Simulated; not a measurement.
```sh
dft run in.yaml --threads 2 --pin off --events-out ev --progress --plain --max-ram 4352MiB
```

```yaml
crystal:
  periodic: [false, false, false]
  atoms:
    - {symbol: C, position_ang: [-0.664062, 0.956781, -0.721454]}
    - {symbol: C, position_ang: [0.466112, 0.255738, -0.701441]}
    - {symbol: Al, position_ang: [-0.396123, -0.736383, 0.999627]}
    - {symbol: Si, position_ang: [1.604993, -1.029191, -0.466362]}
    - {symbol: H, position_ang: [-0.963617, 1.579186, 0.130444]}
    - {symbol: H, position_ang: [-1.302728, 1.027941, -1.600677]}
    - {symbol: H, position_ang: [2.921392, -0.316107, -0.541858]}
    - {symbol: H, position_ang: [-1.444037, -1.876667, 0.692067]}
    - {symbol: H, position_ang: [-0.386874, 0.152735, 2.310244]}
basis:
  gaussian: {orbitals: def2-TZVPP}
hamiltonian: {xc: {name: wB97M-V}}
```

Describe the molecule in this file.

The molecule is C2H5AlSi. The point group is C1. Coordination, clear cases only: 1 C trigonal planar; 1 Si trigonal pyramidal.

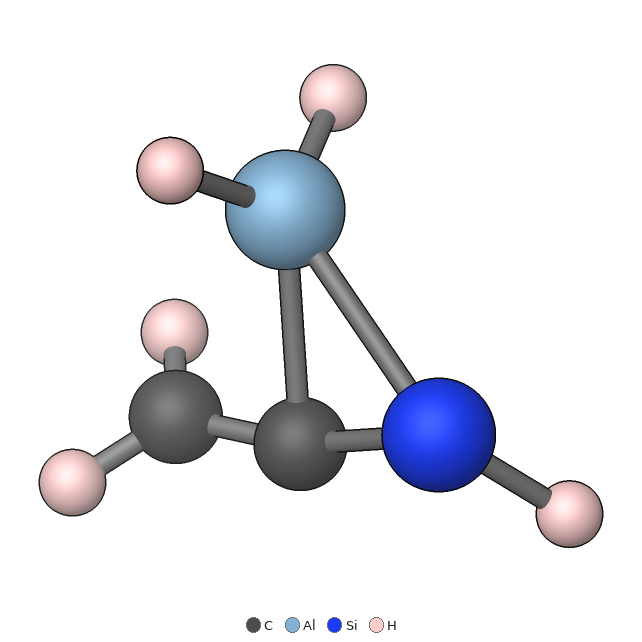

Cost: the wB97M-V/def2-TZVPP run behind this (9 atoms in its input) took 15 s of wall time on 2 threads of Arm Neoverse V1. The host was shared, and the program was a development build.
